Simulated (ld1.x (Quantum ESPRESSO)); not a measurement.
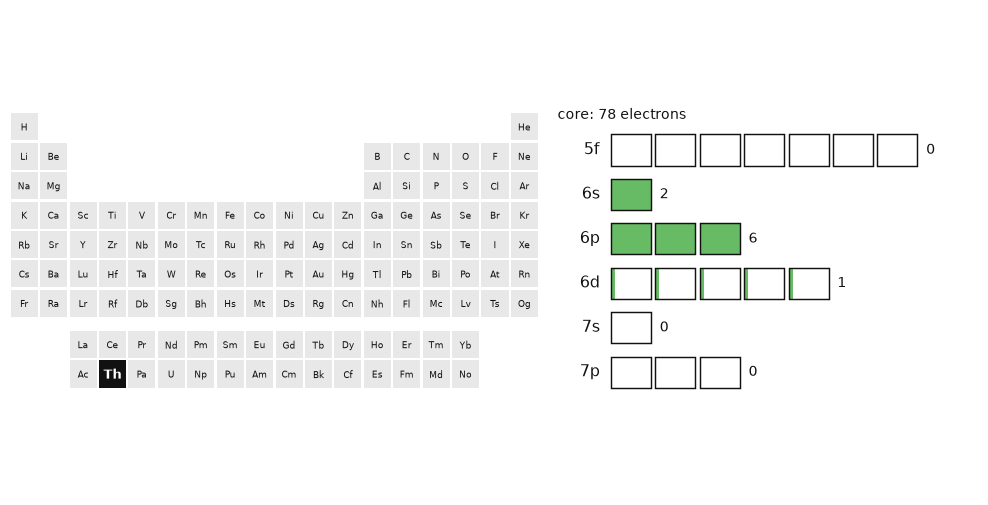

*Left, the place of thorium in the periodic table; right, the valence shells of the reference configuration: a box for each of the 2l + 1 orbitals, shaded by the share of the shell that is filled, with the electron count at the right.*

# Pseudopotential generation for Th (part 1 of 2)

Thorium (Th, Z = 90), core [Xe] 4f14 5d10, reference valence 5f0 6s2 6p6 6d1 7s0 7p0 (an ion of charge +3), valence charge 12. Computed at this level: TM potential, LDA (PZ), scalar-relativistic, made with ld1.x (Quantum ESPRESSO) 7.5.

**The input**
```
 &input
   title='Th', zed=90., rel=1, dft='PZ', iswitch=3,
   config='[Rn] 5f0 6d1 7s0 7p0',
   nld=4, rlderiv=3.65, eminld=-7.0, emaxld=5.0, deld=0.02
 /
 &inputp
   pseudotype=2, tm=.true., lloc=-2, rcloc=1.30,
   nlcc=.true.,
   file_pseudopw='Th.UPF', file_wfcaegen='ae.wfc', file_wfcncgen='nc.wfc', file_beta='beta', file_chi='chi'
 /
4
6S  1  0   2.00   0.00  2.60  2.60  0.0
6P  2  1   6.00   0.00  2.45  2.45  0.0
6D  3  2   1.00   0.00  3.35  3.35  0.0
5F  4  3   0.00   0.00  1.55  1.55  0.0
 &test
   configts(1)='5f0 6s2 6p6 6d1 7s0 7p0'
 /
```

**Input of the test run**
```
 &input
   title='Th', zed=90., rel=1, dft='PZ', iswitch=2,
   config='[Rn] 5f0 6d1 7s0 7p0'
 /
 &test
   file_pseudo='Th.UPF', nconf=10,
   configts(1)='5f0 6s2 6p6 6d1 7s0 7p0',
   configts(2)='5f0 6s2 6p6 6d2 7s2 7p0',
   configts(3)='5f0 6s2 6p6 6d2 7s1 7p0',
   configts(4)='5f0 6s2 6p6 6d2 7s0 7p0',
   configts(5)='5f0 6s2 6p6 6d0 7s0 7p0',
   configts(6)='5f1 6s2 6p6 6d1 7s1 7p0',
   configts(7)='5f0 6s1 6p6 6d2 7s2 7p0',
   configts(8)='5f0 6s2 6p6 6d3 7s0 7p0',
   configts(9)='5f0 6s2 6p6 6d1 7s0 7p0', lsdts(9)=1,
   configts(10)='5f0 6s2 6p6 6d2 7s2 7p0', lsdts(10)=1
 /
```

Hardware: 1 CPU thread, shared host.

Command:
```bash
ld1.x < Th.in > Th.out
```

**Output**
```
     Program LD1 v.7.5
     --------------------------- All-electron run ----------------------------

     Th
     scalar relativistic calculation

     atomic number is 90.00
     dft =PZ   lsd =0 sic =0 latt =0  beta=0.20 tr2=1.0E-14
     Exchange-correlation= PZ
                           (   1   1   0   0   0   0   0)
     mesh =1289 r(mesh) =  99.50325 a.u. xmin = -7.00 dx = 0.01250
     1 Ry =  13.60569312 eV, c = 137.03599908

     n l     nl                  e(Ry)          e(Ha)          e(eV)
     1 0     1S 1( 2.00)     -8085.1670     -4042.5835   -110004.3009
     2 0     2S 1( 2.00)     -1500.7233      -750.3616    -20418.3800
     2 1     2P 1( 6.00)     -1256.0201      -628.0100    -17089.0239
     3 0     3S 1( 2.00)      -377.3648      -188.6824     -5134.3099
     3 1     3P 1( 6.00)      -309.0870      -154.5435     -4205.3423
     4 0     4S 1( 2.00)       -96.0728       -48.0364     -1307.1370
     4 1     4P 1( 6.00)       -73.7558       -36.8779     -1003.4987
     3 2     3D 1(10.00)      -247.9197      -123.9599     -3373.1196
     5 0     5S 1( 2.00)       -22.4992       -11.2496      -306.1178
     5 1     5P 1( 6.00)       -15.6754        -7.8377      -213.2747
     4 2     4D 1(10.00)       -50.6591       -25.3295      -689.2516
     6 0     6S 1( 2.00)        -5.0363        -2.5182       -68.5229
     5 2     5D 1(10.00)        -8.3527        -4.1764      -113.6449
     4 3     4F 1(14.00)       -25.9129       -12.9565      -352.5631
     6 1     6P 1( 6.00)        -3.3394        -1.6697       -45.4347
     5 3     5F 1( 0.00)        -1.9222        -0.9611       -26.1529
     6 2     6D 1( 1.00)        -1.6963        -0.8481       -23.0791
     7 0     7S 1( 0.00)        -1.6243        -0.8122       -22.1001
     7 1     7P 1( 0.00)        -1.1925        -0.5962       -16.2245

     final scf error:  7.7E-15 reached in  25 iterations

     Etot =  -52865.693292 Ry,  -26432.846646 Ha, -719274.399663 eV

     Ekin =   61678.676705 Ry,   30839.338352 Ha,  839181.147475 eV
     Encl = -133264.581020 Ry,  -66632.290510 Ha,-1813156.993521 eV
     Eh   =   19599.302870 Ry,    9799.651435 Ha,  266662.100268 eV
     Exc  =    -879.091846 Ry,    -439.545923 Ha,  -11960.653885 eV

     normalization and overlap integrals

     s(1S/1S) =  1.000000  <r> =   0.0141  <r2> =    0.0003  r(max) =   0.0084
     s(2S/2S) =  1.000000  <r> =   0.0592  <r2> =    0.0042  r(max) =   0.0498
     s(2P/2P) =  1.000000  <r> =   0.0549  <r2> =    0.0037  r(max) =   0.0423
     s(3S/3S) =  1.000000  <r> =   0.1528  <r2> =    0.0267  r(max) =   0.1405
     s(3P/3P) =  1.000000  <r> =   0.1566  <r2> =    0.0285  r(max) =   0.1441
     s(4S/4S) =  1.000000  <r> =   0.3318  <r2> =    0.1242  r(max) =   0.3167
     s(4P/4P) =  1.000000  <r> =   0.3567  <r2> =    0.1445  r(max) =   0.3371
     s(3D/3D) =  1.000000  <r> =   0.1422  <r2> =    0.0236  r(max) =   0.1165
     s(5S/5S) =  1.000000  <r> =   0.6967  <r2> =    0.5424  r(max) =   0.6621
     s(5P/5P) =  1.000000  <r> =   0.7846  <r2> =    0.6907  r(max) =   0.7318
     s(4D/4D) =  1.000000  <r> =   0.3709  <r2> =    0.1583  r(max) =   0.3371
     s(6S/6S) =  1.000000  <r> =   1.5224  <r2> =    2.5832  r(max) =   1.4017
     s(5D/5D) =  1.000000  <r> =   0.9284  <r2> =    0.9788  r(max) =   0.8292
     s(4F/4F) =  1.000000  <r> =   0.3702  <r2> =    0.1610  r(max) =   0.2975
     s(6P/6P) =  1.000000  <r> =   1.8367  <r2> =    3.7722  r(max) =   1.6698
     s(5F/5F) =  1.000000  <r> =   1.4974  <r2> =    2.6955  r(max) =   1.1476
     s(6D/6D) =  1.000000  <r> =   2.5731  <r2> =    7.4571  r(max) =   2.2540
     s(7S/7S) =  1.000000  <r> =   3.3081  <r2> =   12.1261  r(max) =   3.1196
     s(7P/7P) =  1.000000  <r> =   4.0214  <r2> =   17.9549  r(max) =   3.8102

     ------------------------ End of All-electron run ------------------------

     --------------------- Generating NC pseudopotential ---------------------

      Generating local potential from pseudized AE potential:
      Matching radius rcloc =   1.3000
      Enforcing V''(0)=0 (lloc=-2)

      Local pseudo, rcloc= 1.284 Estimated cut-off energy=    19.10 Ry

      Computing core charge for nlcc:

       r > 1.25 : true rho core
       r < 1.25 : rho core = a sin(br)/r    a=  14.81  b=   2.16

      Integrated core pseudo-charge :  10.95

      Wfc   6S  rcut= 2.586  Using Troullier-Martins method

      Wfc   6P  rcut= 2.460  Using Troullier-Martins method

      Wfc   6D  rcut= 3.321  Using Troullier-Martins method

      Wfc   5F  rcut= 1.569  Using Troullier-Martins method

     ------------------- End of pseudopotential generation -------------------

     --------------------------- All-electron run ----------------------------

     Th
     scalar relativistic calculation

     atomic number is 90.00
     dft =PZ   lsd =0 sic =0 latt =0  beta=0.20 tr2=1.0E-14
     Exchange-correlation= PZ
                           (   1   1   0   0   0   0   0)
     mesh =1289 r(mesh) =  99.50325 a.u. xmin = -7.00 dx = 0.01250
     1 Ry =  13.60569312 eV, c = 137.03599908

     n l     nl                  e(Ry)          e(Ha)          e(eV)
     1 0     1S 1( 2.00)     -8085.1670     -4042.5835   -110004.3009
     2 0     2S 1( 2.00)     -1500.7233      -750.3616    -20418.3800
     2 1     2P 1( 6.00)     -1256.0201      -628.0100    -17089.0239
     3 0     3S 1( 2.00)      -377.3648      -188.6824     -5134.3099
     3 1     3P 1( 6.00)      -309.0870      -154.5435     -4205.3423
     4 0     4S 1( 2.00)       -96.0728       -48.0364     -1307.1370
     4 1     4P 1( 6.00)       -73.7558       -36.8779     -1003.4987
     3 2     3D 1(10.00)      -247.9197      -123.9599     -3373.1196
     5 0     5S 1( 2.00)       -22.4992       -11.2496      -306.1178
     5 1     5P 1( 6.00)       -15.6754        -7.8377      -213.2747
     4 2     4D 1(10.00)       -50.6591       -25.3295      -689.2516
     6 0     6S 1( 2.00)        -5.0363        -2.5182       -68.5229
     5 2     5D 1(10.00)        -8.3527        -4.1764      -113.6449
     4 3     4F 1(14.00)       -25.9129       -12.9565      -352.5631
     6 1     6P 1( 6.00)        -3.3394        -1.6697       -45.4347
     5 3     5F 1( 0.00)        -1.9222        -0.9611       -26.1529
     6 2     6D 1( 1.00)        -1.6963        -0.8481       -23.0791
     7 0     7S 1( 0.00)        -1.6243        -0.8122       -22.1001
     7 1     7P 1( 0.00)        -1.1925        -0.5962       -16.2245

     final scf error:  7.7E-15 reached in  25 iterations

     Etot =  -52865.693292 Ry,  -26432.846646 Ha, -719274.399663 eV

     Ekin =   61678.676705 Ry,   30839.338352 Ha,  839181.147475 eV
     Encl = -133264.581020 Ry,  -66632.290510 Ha,-1813156.993521 eV
     Eh   =   19599.302870 Ry,    9799.651435 Ha,  266662.100268 eV
     Exc  =    -879.091846 Ry,    -439.545923 Ha,  -11960.653885 eV

     normalization and overlap integrals

     s(1S/1S) =  1.000000  <r> =   0.0141  <r2> =    0.0003  r(max) =   0.0084
     s(2S/2S) =  1.000000  <r> =   0.0592  <r2> =    0.0042  r(max) =   0.0498
     s(2P/2P) =  1.000000  <r> =   0.0549  <r2> =    0.0037  r(max) =   0.0423
     s(3S/3S) =  1.000000  <r> =   0.1528  <r2> =    0.0267  r(max) =   0.1405
     s(3P/3P) =  1.000000  <r> =   0.1566  <r2> =    0.0285  r(max) =   0.1441
     s(4S/4S) =  1.000000  <r> =   0.3318  <r2> =    0.1242  r(max) =   0.3167
     s(4P/4P) =  1.000000  <r> =   0.3567  <r2> =    0.1445  r(max) =   0.3371
     s(3D/3D) =  1.000000  <r> =   0.1422  <r2> =    0.0236  r(max) =   0.1165
     s(5S/5S) =  1.000000  <r> =   0.6967  <r2> =    0.5424  r(max) =   0.6621
     s(5P/5P) =  1.000000  <r> =   0.7846  <r2> =    0.6907  r(max) =   0.7318
     s(4D/4D) =  1.000000  <r> =   0.3709  <r2> =    0.1583  r(max) =   0.3371
     s(6S/6S) =  1.000000  <r> =   1.5224  <r2> =    2.5832  r(max) =   1.4017
     s(5D/5D) =  1.000000  <r> =   0.9284  <r2> =    0.9788  r(max) =   0.8292
     s(4F/4F) =  1.000000  <r> =   0.3702  <r2> =    0.1610  r(max) =   0.2975
     s(6P/6P) =  1.000000  <r> =   1.8367  <r2> =    3.7722  r(max) =   1.6698
     s(5F/5F) =  1.000000  <r> =   1.4974  <r2> =    2.6955  r(max) =   1.1476
     s(6D/6D) =  1.000000  <r> =   2.5731  <r2> =    7.4571  r(max) =   2.2540
     s(7S/7S) =  1.000000  <r> =   3.3081  <r2> =   12.1261  r(max) =   3.1196
     s(7P/7P) =  1.000000  <r> =   4.0214  <r2> =   17.9549  r(max) =   3.8102

     ------------------------ End of All-electron run ------------------------

     Computing logarithmic derivative in   3.64720

       Warning: n=2, l=0 expected 1 nodes, found 2
       Setting wfc to zero for this iteration
       (This warning will only be printed once per wavefunction)

       Warning: n=3, l=1 expected 1 nodes, found 2
       Setting wfc to zero for this iteration
       (This warning will only be printed once per wavefunction)

     Computing logarithmic derivative in   3.64720
     Computing the partial wave expansion
     R is outside the sphere for l=    0 j= 0.00
     R is outside the sphere for l=    1 j= 0.00
     R is outside the sphere for l=    2 j= 0.00
     R is outside the sphere for l=    3 j= 0.00

     ---------------------- Testing the pseudopotential ----------------------

     Th
     scalar relativistic calculation

     atomic number is 90.00   valence charge is 12.00
     dft =PZ   lsd =0 sic =0 latt =0  beta=0.20 tr2=1.0E-14
     mesh =1289 r(mesh) =  99.50325 xmin = -7.00 dx = 0.01250

     n l     nl             e AE (Ry)        e PS (Ry)    De AE-PS (Ry)
     4 3     5F   1( 0.00)       -1.92221       -1.92218       -0.00002
     1 0     6S   1( 2.00)       -5.03634       -5.03634       -0.00000
     2 1     6P   1( 6.00)       -3.33939       -3.33939        0.00000
     3 2     6D   1( 1.00)       -1.69628       -1.69628        0.00000
     2 0     7S   1( 0.00)       -1.62433       -1.62433        0.00000
     3 1     7P   1( 0.00)       -1.19248       -1.55022        0.35774  !

     eps = 8.2E-15  iter =  4

     Etot =  -52865.693292 Ry,  -26432.846646 Ha, -719274.399663 eV
     Etotps =   -87.540034 Ry,     -43.770017 Ha,   -1191.042832 eV

     Ekin =      13.837016 Ry,       6.918508 Ha,     188.262190 eV
     Encl =    -134.219939 Ry,     -67.109970 Ha,   -1826.155302 eV
     Ehrt =      39.631473 Ry,      19.815737 Ha,     539.213660 eV
     Ecxc =     -27.771008 Ry,     -13.885504 Ha,    -377.843812 eV
     (Ecc =     -17.576642 Ry,      -8.788321 Ha,    -239.142401 eV)
     Epseu=      20.982425 Ry,      10.491212 Ha,     285.480432 eV

     ---------------------- End of pseudopotential test ----------------------
```

**Output of the test run (extracts)**
```
     ---------------------- Testing the pseudopotential ----------------------

     Th
     scalar relativistic calculation

     atomic number is 90.00   valence charge is 12.00
     dft =PZ   lsd =0 sic =0 latt =0  beta=0.20 tr2=1.0E-14
     mesh =1289 r(mesh) =  99.50325 xmin = -7.00 dx = 0.01250

     n l     nl             e AE (Ry)        e PS (Ry)    De AE-PS (Ry)
     4 3     5F   1( 0.00)       -1.92221       -1.92218       -0.00002
     1 0     6S   1( 2.00)       -5.03634       -5.03634       -0.00000
     2 1     6P   1( 6.00)       -3.33939       -3.33939        0.00000
     3 2     6D   1( 1.00)       -1.69628       -1.69628        0.00000
     2 0     7S   1( 0.00)       -1.62433       -1.62433        0.00000
     3 1     7P   1( 0.00)       -1.19248       -1.55022        0.35774  !

     eps = 8.1E-15  iter =  4

     Etot =  -52865.693292 Ry,  -26432.846646 Ha, -719274.399663 eV
     Etotps =   -87.540032 Ry,     -43.770016 Ha,   -1191.042816 eV

     Ekin =      13.837016 Ry,       6.918508 Ha,     188.262198 eV
     Encl =    -134.219936 Ry,     -67.109968 Ha,   -1826.155258 eV
     Ehrt =      39.631472 Ry,      19.815736 Ha,     539.213648 eV
     Ecxc =     -27.771008 Ry,     -13.885504 Ha,    -377.843808 eV
     (Ecc =     -17.576642 Ry,      -8.788321 Ha,    -239.142401 eV)
     Epseu=      20.982423 Ry,      10.491211 Ha,     285.480403 eV

     ---------------------- End of pseudopotential test ----------------------

     ---------------------- Testing the pseudopotential ----------------------

     Th
     scalar relativistic calculation

     atomic number is 90.00   valence charge is 12.00
     dft =PZ   lsd =0 sic =0 latt =0  beta=0.20 tr2=1.0E-14
     mesh =1289 r(mesh) =  99.50325 xmin = -7.00 dx = 0.01250

     n l     nl             e AE (Ry)        e PS (Ry)    De AE-PS (Ry)
     4 3     5F   1( 0.00)       -0.29307       -0.29307        0.00000
     1 0     6S   1( 2.00)       -3.39292       -2.49366       -0.89926  !
     2 1     6P   1( 6.00)       -1.72545       -0.75026       -0.97519  !
     3 2     6D   1( 2.00)       -0.23603       -0.26626        0.03023  !
     2 0     7S   1( 2.00)       -0.33612       -0.33612        0.00000
     3 1     7P   1( 0.00)       -0.09826       -0.09826        0.00000

     eps = 2.0E-15  iter = 27

     Etot =  -52868.530616 Ry,  -26434.265308 Ha, -719313.003428 eV
     Etotps =   -28.270274 Ry,     -14.135137 Ha,    -384.636669 eV
     dEtot_ae =      -2.837324 Ry
     dEtot_ps =      59.269759 Ry,   Delta E=     -62.107083 Ry

     Ekin =     -10.693631 Ry,      -5.346816 Ha,    -145.494268 eV
     Encl =       0.000000 Ry,       0.000000 Ha,       0.000000 eV
     Ehrt =       0.000000 Ry,       0.000000 Ha,       0.000000 eV
     Ecxc =     -17.576642 Ry,      -8.788321 Ha,    -239.142401 eV
     (Ecc =     -17.576642 Ry,      -8.788321 Ha,    -239.142401 eV)

     ---------------------- End of pseudopotential test ----------------------

     ---------------------- Testing the pseudopotential ----------------------

     Th
     scalar relativistic calculation

     atomic number is 90.00   valence charge is 12.00
     dft =PZ   lsd =0 sic =0 latt =0  beta=0.20 tr2=1.0E-14
     mesh =1289 r(mesh) =  99.50325 xmin = -7.00 dx = 0.01250

     n l     nl             e AE (Ry)        e PS (Ry)    De AE-PS (Ry)
     4 3     5F   1( 0.00)       -0.73691       -0.95798        0.22107  !
     1 0     6S   1( 2.00)       -3.83927       -4.35560        0.51633  !
     2 1     6P   1( 6.00)       -2.16959       -2.67632        0.50673  !
     3 2     6D   1( 2.00)       -0.64933       -1.11121        0.46188  !
     2 0     7S   1( 1.00)       -0.71419       -0.71419        0.00000
     3 1     7P   1( 0.00)       -0.41514       -0.41514        0.00000

     eps = 8.5E-16  iter = 36

     Etot =  -52868.009188 Ry,  -26434.004594 Ha, -719305.909038 eV
     Etotps =   -89.653309 Ry,     -44.826655 Ha,   -1219.795411 eV
     dEtot_ae =      -2.315896 Ry
     dEtot_ps =      -2.113277 Ry,   Delta E=      -0.202620 Ry

     Ekin =      14.167470 Ry,       7.083735 Ha,     192.758255 eV
     Encl =    -142.376760 Ry,     -71.188380 Ha,   -1937.134504 eV
     Ehrt =      46.024142 Ry,      23.012071 Ha,     626.190347 eV
     Ecxc =     -28.338150 Ry,     -14.169075 Ha,    -385.560175 eV
     (Ecc =     -17.576642 Ry,      -8.788321 Ha,    -239.142401 eV)
     Epseu=      20.869989 Ry,      10.434995 Ha,     283.950666 eV

     ---------------------- End of pseudopotential test ----------------------

     ---------------------- Testing the pseudopotential ----------------------

     Th
     scalar relativistic calculation

     atomic number is 90.00   valence charge is 12.00
     dft =PZ   lsd =0 sic =0 latt =0  beta=0.20 tr2=1.0E-14
     mesh =1289 r(mesh) =  99.50325 xmin = -7.00 dx = 0.01250

     n l     nl             e AE (Ry)        e PS (Ry)    De AE-PS (Ry)
     4 3     5F   1( 0.00)       -1.24217       -1.25021        0.00804  !
     1 0     6S   1( 2.00)       -4.34841       -4.35560        0.00719  !
     2 1     6P   1( 6.00)       -2.67314       -2.67632        0.00318
     3 2     6D   1( 2.00)       -1.11047       -1.11121        0.00074
     2 0     7S   1( 0.00)       -1.12429       -1.12429        0.00000
     3 1     7P   1( 0.00)       -0.76441       -0.99373        0.22932  !

     eps = 7.1E-15  iter = 18

     Etot =  -52867.091889 Ry,  -26433.545945 Ha, -719293.428548 eV
     Etotps =   -88.939120 Ry,     -44.469560 Ha,   -1210.078371 eV
     dEtot_ae =      -1.398597 Ry
     dEtot_ps =      -1.399087 Ry,   Delta E=       0.000490 Ry

     Ekin =      14.881660 Ry,       7.440830 Ha,     202.475298 eV
     Encl =    -142.376761 Ry,     -71.188381 Ha,   -1937.134522 eV
     Ehrt =      46.024142 Ry,      23.012071 Ha,     626.190352 eV
     Ecxc =     -28.338150 Ry,     -14.169075 Ha,    -385.560177 eV
     (Ecc =     -17.576642 Ry,      -8.788321 Ha,    -239.142401 eV)
     Epseu=      20.869990 Ry,      10.434995 Ha,     283.950679 eV

     ---------------------- End of pseudopotential test ----------------------

     ---------------------- Testing the pseudopotential ----------------------

     Th
     scalar relativistic calculation

     atomic number is 90.00   valence charge is 12.00
     dft =PZ   lsd =0 sic =0 latt =0  beta=0.20 tr2=1.0E-14
     mesh =1289 r(mesh) =  99.50325 xmin = -7.00 dx = 0.01250

     n l     nl             e AE (Ry)        e PS (Ry)    De AE-PS (Ry)
     4 3     5F   1( 0.00)       -2.66862       -2.65852       -0.01010  !
     1 0     6S   1( 2.00)       -5.78848       -5.78062       -0.00786  !
     2 1     6P   1( 6.00)       -4.06244       -4.05913       -0.00331
     3 2     6D   1( 0.00)       -2.33046       -2.33030       -0.00016
     2 0     7S   1( 0.00)       -2.15507       -2.15507        0.00000
     3 1     7P   1( 0.00)       -1.64984       -1.64984        0.00000

     eps = 8.8E-15  iter = 15

     Etot =  -52863.683609 Ry,  -26431.841805 Ha, -719247.056539 eV
     Etotps =   -85.530253 Ry,     -42.765126 Ha,   -1163.698370 eV
     dEtot_ae =       2.009682 Ry
     dEtot_ps =       2.009780 Ry,   Delta E=      -0.000097 Ry

     Ekin =      12.487805 Ry,       6.243903 Ha,     169.905247 eV
     Encl =    -125.236420 Ry,     -62.618210 Ha,   -1703.928302 eV
     Ehrt =      33.316588 Ry,      16.658294 Ha,     453.295276 eV
     Ecxc =     -27.147839 Ry,     -13.573919 Ha,    -369.365161 eV
     (Ecc =     -17.576642 Ry,      -8.788321 Ha,    -239.142401 eV)
     Epseu=      21.049613 Ry,      10.524806 Ha,     286.394570 eV

     ---------------------- End of pseudopotential test ----------------------
```

(Continued in part 2.) Outcome of the run: generated, with a ghost state; ld1.x warns of wrong node counts.

Time and hardware: the calculation behind this took 4.5 s on one thread (processor not recorded).
